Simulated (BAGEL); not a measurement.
# GaSiH5O (SMILES [SiH3][O][GaH2]): a chain of runs, part 2 of 2

BAGEL 1.2.2.

## (4) The vertical excitations at CIS/aug-pcseg-1 (density fitting with tzvpp-jkfit, property excitation energy) (run 3)

File input.json:

```json
{ "bagel" : [

{
  "title" : "molecule",
  "basis" : "aug-pcseg-1.json",
  "df_basis" : "tzvpp-jkfit",
  "angstrom" : true,
  "geometry" : [
    { "atom" : "Si", "xyz" : [   -0.832010,    1.124310,   -0.506030 ] },
    { "atom" : "O", "xyz" : [    0.087620,   -0.117080,    0.047940 ] },
    { "atom" : "Ga", "xyz" : [    1.051840,   -1.423360,    0.638960 ] },
    { "atom" : "H", "xyz" : [   -2.071700,    0.538850,   -1.020740 ] },
    { "atom" : "H", "xyz" : [   -0.056520,    1.782820,   -1.559570 ] },
    { "atom" : "H", "xyz" : [   -1.072240,    2.005450,    0.639700 ] },
    { "atom" : "H", "xyz" : [    2.559840,   -1.145430,    0.847470 ] },
    { "atom" : "H", "xyz" : [    0.333180,   -2.765560,    0.912270 ] }
  ]
},
{
  "title" : "hf"
},
{
  "title" : "cis",
  "nstate" : 4
}

]}
```

The basis set aug-pcseg-1 is read from a file made from the Basis Set Exchange's data (not shown).

Started as:

```sh
BAGEL_NUM_THREADS=1 BAGEL input.json > input.out
```

Standard output:

```text
* using 1 threads per process

  ===============================================================
  ===============================================================

  *** Geometry ***

  { "atom" : "Si", "xyz" : [     -1.572271,      2.124638,     -0.956258 ] },
  { "atom" : "O", "xyz" : [      0.165578,     -0.221249,      0.090593 ] },
  { "atom" : "Ga", "xyz" : [      1.987690,     -2.689761,      1.207459 ] },
  { "atom" : "H", "xyz" : [     -3.914946,      1.018279,     -1.928919 ] },
  { "atom" : "H", "xyz" : [     -0.106807,      3.369042,     -2.947160 ] },
  { "atom" : "H", "xyz" : [     -2.026240,      3.789751,      1.208858 ] },
  { "atom" : "H", "xyz" : [      4.837397,     -2.164549,      1.601486 ] },
  { "atom" : "H", "xyz" : [      0.629619,     -5.226151,      1.723940 ] },

  Number of auxiliary basis functions:      561

  Since a DF basis is specified, we compute 2- and 3-index integrals:
    o Being stored without compression. Storage requirement is 0.077 GB

  Number of basis functions:      131
  Number of electrons      :       58

    * METHOD: MOLECULE                             0.43

  *** RHF ***

  === Nuclear Repulsion ===
   241.8582313581

      * DIIS with orbital gradients will be used.

  === RHF iteration (aug-pcseg-1.json) ===
      0      -2289.17661480          0.02397344           0.18
      1      -2289.28242193          0.02713374           0.17
      2      -2289.70564709          0.00207409           0.17
      3      -2289.70972176          0.00033396           0.17
      4      -2289.70986090          0.00007064           0.17
      5      -2289.70986837          0.00002106           0.17
      6      -2289.70986912          0.00000546           0.17
      7      -2289.70986919          0.00000159           0.18
      8      -2289.70986919          0.00000031           0.17
      9      -2289.70986919          0.00000009           0.17
     10      -2289.70986919          0.00000003           0.17
     11      -2289.70986919          0.00000001           0.17
    * SCF iteration converged.

    * Permanent dipole moment:
           (   -0.121999,     0.169405,    -0.077886) a.u.

    * METHOD: HF                                   2.42

  === CIS iteration ===

        0     0     0.29709835     0.00118903      0.16
        0     1     0.34013733     0.00070644      0.00
        0     2     0.35616536     0.00053651      0.00
        0     3     0.35839662     0.00062043      0.00

        1     0     0.24206922     0.00061368      0.16
        1     1     0.32008323     0.00037325      0.00
        1     2     0.32994480     0.00065577      0.00
        1     3     0.34377876     0.00031052      0.00

        2     0     0.23806132     0.00013920      0.15
        2     1     0.31207663     0.00062058      0.00
        2     2     0.31781017     0.00020113      0.00
        2     3     0.34211790     0.00017789      0.00

        3     0     0.23786126     0.00006314      0.16
        3     1     0.30152313     0.00050320      0.00
        3     2     0.31687620     0.00016786      0.00
        3     3     0.34079415     0.00058289      0.00

        4     0     0.23782529     0.00002621      0.16
        4     1     0.29804016     0.00025158      0.00
        4     2     0.31655598     0.00009293      0.00
        4     3     0.32957513     0.00116944      0.00

        5     0     0.23782148     0.00000640      0.16
        5     1     0.29745470     0.00012376      0.00
        5     2     0.31650334     0.00004259      0.00
        5     3     0.32248234     0.00052802      0.00

        6     0     0.23782133     0.00000138      0.15
        6     1     0.29728836     0.00008216      0.00
        6     2     0.31648883     0.00003039      0.00
        6     3     0.31994059     0.00033265      0.00

        7     0     0.23782132     0.00000048      0.16
        7     1     0.29724008     0.00003768      0.00
        7     2     0.31648319     0.00001912      0.00
        7     3     0.31885852     0.00030053      0.00

        8 *   0     0.23782132     0.00000035      0.12
        8     1     0.29723104     0.00001588      0.00
        8     2     0.31647997     0.00001949      0.00
        8     3     0.31792408     0.00033935      0.00

        9 *   0     0.23782132     0.00000031      0.12
        9     1     0.29723015     0.00000563      0.00
        9     2     0.31622687     0.00059413      0.00
        9     3     0.31650551     0.00017781      0.00

       10 *   0     0.23782132     0.00000031      0.12
       10     1     0.29723002     0.00000300      0.00
       10     2     0.31431345     0.00046987      0.00
       10     3     0.31648511     0.00001912      0.00

       11 *   0     0.23782132     0.00000032      0.12
       11     1     0.29723000     0.00000102      0.00
       11     2     0.31336279     0.00036151      0.00
       11     3     0.31648404     0.00001094      0.00

       12 *   0     0.23782132     0.00000029      0.12
       12     1     0.29723000     0.00000036      0.00
       12     2     0.31301273     0.00021120      0.00
       12     3     0.31648375     0.00000633      0.00

       13 *   0     0.23782132     0.00000028      0.08
       13 *   1     0.29723000     0.00000031      0.00
       13     2     0.31293340     0.00008070      0.00
       13     3     0.31648368     0.00000249      0.00

       14 *   0     0.23782132     0.00000028      0.08
       14 *   1     0.29723000     0.00000032      0.00
       14     2     0.31292407     0.00002918      0.00
       14     3     0.31648367     0.00000093      0.00

       15 *   0     0.23782132     0.00000029      0.04
       15 *   1     0.29723000     0.00000031      0.00
       15     2     0.31292277     0.00001399      0.00
       15 *   3     0.31648367     0.00000046      0.00

       16 *   0     0.23782132     0.00000029      0.04
       16 *   1     0.29723000     0.00000031      0.00
       16     2     0.31292247     0.00000704      0.00
       16 *   3     0.31648367     0.00000025      0.00

       17 *   0     0.23782132     0.00000028      0.04
       17 *   1     0.29723000     0.00000031      0.00
       17     2     0.31292241     0.00000290      0.00
       17 *   3     0.31648367     0.00000016      0.00

       18 *   0     0.23782132     0.00000028      0.04
       18 *   1     0.29723000     0.00000031      0.00
       18     2     0.31292240     0.00000118      0.00
       18 *   3     0.31648367     0.00000012      0.00

       19 *   0     0.23782132     0.00000027      0.04
       19 *   1     0.29723000     0.00000032      0.00
       19     2     0.31292240     0.00000067      0.00
       19 *   3     0.31648367     0.00000013      0.00

    * CIS converged

    * Permanent dipole moment: Transition 0 -> 0
           (   -0.008972,    -0.003251,     0.007620) a.u.

    * Permanent dipole moment: Transition 0 -> 1
           (   -0.027196,    -0.030099,     0.003540) a.u.

    * Permanent dipole moment: Transition 0 -> 2
           (   -0.049699,     0.077608,     0.079331) a.u.

    * Permanent dipole moment: Transition 0 -> 3
           (    0.466172,     0.372950,    -0.023425) a.u.

    * METHOD: CIS                                  2.62

  ===============================================================
```

Run time: 5.7 s. Hardware: 1 thread of Intel Xeon Platinum 8488C (Sapphire Rapids), shared host; peak memory 0.24 GiB.

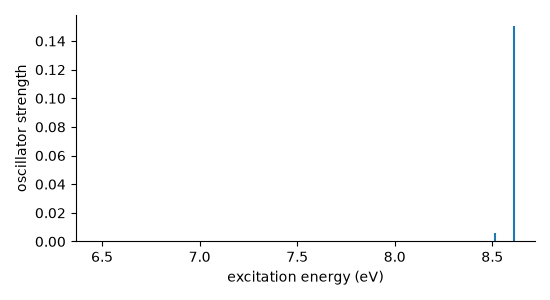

Vertical excitations as sticks.

The roots found:

```tsv
excited state	energy (eV)	strength
1	6.471	0.0001
2	8.088	0.0007
3	8.515	0.0062
4	8.612	0.1506
```

## (5) The excited states at CIS/pcseg-2 (density fitting with tzvpp-jkfit, property excitation energy) (run 4)

File input.json:

```json
{ "bagel": [

{
  "title": "molecule",
  "basis": "pcseg-2.json",
  "df_basis": "tzvpp-jkfit",
  "angstrom": true,
  "geometry": [
    { "atom": "Si", "xyz": [      -0.832010,       1.124310,      -0.506030 ] },
    { "atom": "O", "xyz": [       0.087620,      -0.117080,       0.047940 ] },
    { "atom": "Ga", "xyz": [       1.051840,      -1.423360,       0.638960 ] },
    { "atom": "H", "xyz": [      -2.071700,       0.538850,      -1.020740 ] },
    { "atom": "H", "xyz": [      -0.056520,       1.782820,      -1.559570 ] },
    { "atom": "H", "xyz": [      -1.072240,       2.005450,       0.639700 ] },
    { "atom": "H", "xyz": [       2.559840,      -1.145430,       0.847470 ] },
    { "atom": "H", "xyz": [       0.333180,      -2.765560,       0.912270 ] }
  ]
},

{
  "title": "hf"
},

{
  "title": "cis",
  "nstate": 4
}

]}
```

The basis set pcseg-2 is read from a file made from the Basis Set Exchange's data (not shown).

Started as:

```sh
BAGEL_NUM_THREADS=1 BAGEL input.json > input.out
```

Standard output:

```text
* using 1 threads per process

  ===============================================================
  ===============================================================

  *** Geometry ***

  { "atom" : "Si", "xyz" : [     -1.572271,      2.124638,     -0.956258 ] },
  { "atom" : "O", "xyz" : [      0.165578,     -0.221249,      0.090593 ] },
  { "atom" : "Ga", "xyz" : [      1.987690,     -2.689761,      1.207459 ] },
  { "atom" : "H", "xyz" : [     -3.914946,      1.018279,     -1.928919 ] },
  { "atom" : "H", "xyz" : [     -0.106807,      3.369042,     -2.947160 ] },
  { "atom" : "H", "xyz" : [     -2.026240,      3.789751,      1.208858 ] },
  { "atom" : "H", "xyz" : [      4.837397,     -2.164549,      1.601486 ] },
  { "atom" : "H", "xyz" : [      0.629619,     -5.226151,      1.723940 ] },

  Number of auxiliary basis functions:      561

  Since a DF basis is specified, we compute 2- and 3-index integrals:
    o Being stored without compression. Storage requirement is 0.141 GB

  Number of basis functions:      177
  Number of electrons      :       58

    * METHOD: MOLECULE                             0.62

  *** RHF ***

  === Nuclear Repulsion ===
   241.8582313581

      * DIIS with orbital gradients will be used.

  === RHF iteration (pcseg-2.json) ===
      0      -2289.82278229          0.01388577           0.27
      1      -2289.92288710          0.01198071           0.25
      2      -2290.06062195          0.00103526           0.24
      3      -2290.06281573          0.00014692           0.25
      4      -2290.06285710          0.00004196           0.25
      5      -2290.06286122          0.00001047           0.25
      6      -2290.06286146          0.00000247           0.25
      7      -2290.06286147          0.00000082           0.25
      8      -2290.06286147          0.00000039           0.25
      9      -2290.06286147          0.00000011           0.25
     10      -2290.06286147          0.00000003           0.25
     11      -2290.06286147          0.00000001           0.25
     12      -2290.06286147          0.00000000           0.25
    * SCF iteration converged.

    * Permanent dipole moment:
           (   -0.109434,     0.153959,    -0.070343) a.u.

    * METHOD: HF                                   3.83

  === CIS iteration ===

        0     0     0.25653186     0.00100211      0.26
        0     1     0.33505013     0.00109558      0.00
        0     2     0.35129310     0.00122003      0.00
        0     3     0.35991642     0.00089705      0.00

        1     0     0.23880969     0.00023483      0.27
        1     1     0.30773012     0.00041653      0.00
        1     2     0.32747327     0.00054451      0.00
        1     3     0.33062330     0.00114731      0.00

        2     0     0.23845600     0.00003724      0.27
        2     1     0.30499004     0.00027408      0.00
        2     2     0.32375776     0.00011229      0.00
        2     3     0.32423900     0.00029281      0.00

        3     0     0.23844881     0.00000826      0.27
        3     1     0.30400694     0.00022696      0.00
        3     2     0.32351069     0.00008277      0.00
        3     3     0.32360959     0.00006284      0.00

        4     0     0.23844863     0.00000157      0.27
        4     1     0.30365179     0.00014592      0.00
        4     2     0.32340745     0.00007662      0.00
        4     3     0.32356740     0.00004261      0.00

        5     0     0.23844861     0.00000084      0.27
        5     1     0.30354732     0.00007513      0.00
        5     2     0.32334400     0.00008942      0.00
        5     3     0.32354969     0.00002339      0.00

        6 *   0     0.23844861     0.00000057      0.20
        6     1     0.30352329     0.00003350      0.00
        6     2     0.32307790     0.00028922      0.00
        6     3     0.32354416     0.00002174      0.00

        7 *   0     0.23844861     0.00000047      0.20
        7     1     0.30351872     0.00001512      0.00
        7     2     0.32006246     0.00054925      0.00
        7     3     0.32353932     0.00002065      0.00

        8 *   0     0.23844861     0.00000045      0.21
        8     1     0.30351789     0.00000687      0.00
        8     2     0.31906105     0.00019658      0.00
        8     3     0.32353749     0.00000932      0.00

        9 *   0     0.23844861     0.00000044      0.20
        9     1     0.30351770     0.00000360      0.00
        9     2     0.31890512     0.00011307      0.00
        9     3     0.32353709     0.00000564      0.00

       10 *   0     0.23844861     0.00000045      0.20
       10     1     0.30351767     0.00000153      0.00
       10     2     0.31886152     0.00006377      0.00
       10     3     0.32353697     0.00000331      0.00

       11 *   0     0.23844861     0.00000043      0.20
       11     1     0.30351766     0.00000065      0.00
       11     2     0.31884700     0.00003730      0.00
       11     3     0.32353692     0.00000218      0.00

       12 *   0     0.23844861     0.00000042      0.14
       12 *   1     0.30351766     0.00000037      0.00
       12     2     0.31884241     0.00002292      0.00
       12     3     0.32353690     0.00000156      0.00

       13 *   0     0.23844861     0.00000042      0.13
       13 *   1     0.30351766     0.00000030      0.00
       13     2     0.31884114     0.00001062      0.00
       13     3     0.32353689     0.00000077      0.00

       14 *   0     0.23844861     0.00000042      0.07
       14 *   1     0.30351766     0.00000030      0.00
       14     2     0.31884093     0.00000426      0.00
       14 *   3     0.32353689     0.00000036      0.00

       15 *   0     0.23844861     0.00000042      0.07
       15 *   1     0.30351766     0.00000030      0.00
       15     2     0.31884090     0.00000203      0.00
       15 *   3     0.32353689     0.00000019      0.00

       16 *   0     0.23844861     0.00000041      0.07
       16 *   1     0.30351766     0.00000030      0.00
       16     2     0.31884089     0.00000079      0.00
       16 *   3     0.32353689     0.00000014      0.00

    * CIS converged

    * Permanent dipole moment: Transition 0 -> 0
           (   -0.008624,    -0.003124,     0.007288) a.u.

    * Permanent dipole moment: Transition 0 -> 1
           (   -0.019161,    -0.001157,    -0.003121) a.u.

    * Permanent dipole moment: Transition 0 -> 2
           (   -0.063700,     0.093584,     0.061267) a.u.

    * Permanent dipole moment: Transition 0 -> 3
           (   -0.144471,     0.268829,    -0.102565) a.u.

    * METHOD: CIS                                  3.90

  ===============================================================
```

It took 8.7 s on 1 thread of Intel Xeon Platinum 8488C (Sapphire Rapids), shared host; peak memory 0.35 GiB.

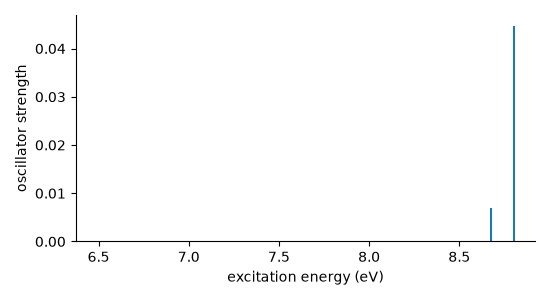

Vertical excitations as sticks.

The roots found:

```tsv
excited state	energy (eV)	strength
1	6.489	0.0000
2	8.259	0.0001
3	8.676	0.0070
4	8.804	0.0447
```

## (6) Overview of the runs

```tsv
run	level	energy (Eh)	lowest excitation energy (eV)	wall time
1	CIS/pcseg-0 (density fitting with tzvpp-jkfit, property excitation energy)	-2286.908127	6.61	1.8 s
2	CIS/pcseg-1 (density fitting with tzvpp-jkfit, property excitation energy)	-2289.701273	6.54	3.3 s
3	CIS/aug-pcseg-1 (density fitting with tzvpp-jkfit, property excitation energy)	-2289.709869	6.47	5.7 s
4	CIS/pcseg-2 (density fitting with tzvpp-jkfit, property excitation energy)	-2290.062861	6.49	8.7 s
```

Convergence of the lowest excitation energy of singlet GaSiH5O with the basis set, against the last point:

```tsv
basis set	from the last (eV)	wall time
pcseg-0	+0.1212	1.8 s
pcseg-1	+0.0478	3.3 s
aug-pcseg-1	-0.0171	5.7 s
pcseg-2	+0.0000	8.7 s
```

## (7) Summary of results

This closing draws on all 2 parts.

```
                                             quantity           value
run 4, CIS/pcseg-2: ground-state or mean-field energy  -2290.06286 Eh
         run 4, CIS/pcseg-2: lowest excitation energy         6.49 eV
```

In words: For the lowest excitation energy of singlet GaSiH5O to stay within 0.1 eV of the last point, pcseg-1 is the first point of the series from which all later ones do (3.3 s against 8.7 s). Over the runs the total energy spans 85.845 eV. All runs together took 19 s, the longest 8.7 s.
